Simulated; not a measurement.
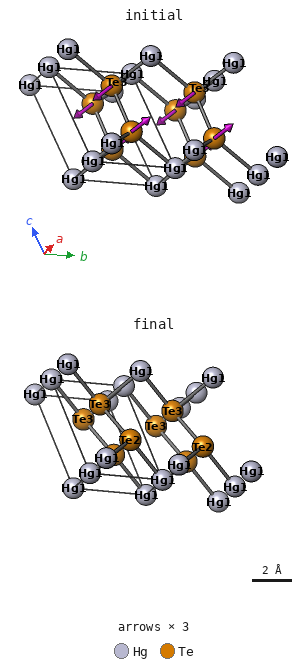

The structure of crystalline HgTe2 (a generated structure, set up in C2/m) before (top) and after (bottom) a relaxation, at one scale. The purple arrows give the displacements (the part carried along by the change of the cell is left out), magnified 3 times.

Style: ball-and-stick. Shown: the cell of the calculation, repeated 2 × 2 × 1 with one cell outlined, from a free direction.

Case: relaxed at 8 GPa.

Computed with DFT PBEsol, scalar-relativistic, plane waves, PAW. Settings: plane-wave cutoff 420 eV; k-point mesh 10 × 10 × 8; occupations fermi dirac; smearing width 0.15 eV; target pressure 8 GPa; no spin polarisation; cell and atoms relaxed; force threshold 0.001 eV/Å; at most 60 steps.

**What changed between the two?**

The largest moves relative to the cell, 0.46 Å, are those of Te2 and Te3. Te3 goes along [−2 −2 −1]. Hg stays in place. The volume changes by −24.2 %, with a = b 4.304 → 3.776 Å (−12.3 %), c 6.098 → 5.899 Å (−3.3 %), α 111.8° → 110.5°, β 111.8° → 110.5°, γ 84.4° → 84.8°. Near-neighbour distances that change, for instance: Te2–Te3 4.261 → 3.349 Å, Hg1–Te2 3.299 → 3.015 Å, Hg1–Te2 (another image) 2.717 → 2.884 Å, Te2–Te3 (another image) 3.182 → 3.227 Å. Bond angles that change, for instance: Te2–Te3–Te2 176.9° → 148.1°, Hg1–Te3–Te2 91.7° → 70.3°, Hg1–Te3–Te2 91.4° → 77.8°. The space group stays C2/m (No. 12). The energy rises by 148 meV per atom in 12 accepted moves (14 points after the start). With the target pressure of 8 GPa, the enthalpy E + pV changes by −243 meV per atom. Pressure: 0.00 GPa at the start and 8.01 GPa at the end. At 2 points the geometry stayed and the basis and grid were re-selected for the new cell (energy shift of 1.1 meV per atom at most each time). Cost: 4.3 min on 2 threads of Arm Neoverse V1, on a shared host, peak memory 0.78 GiB.
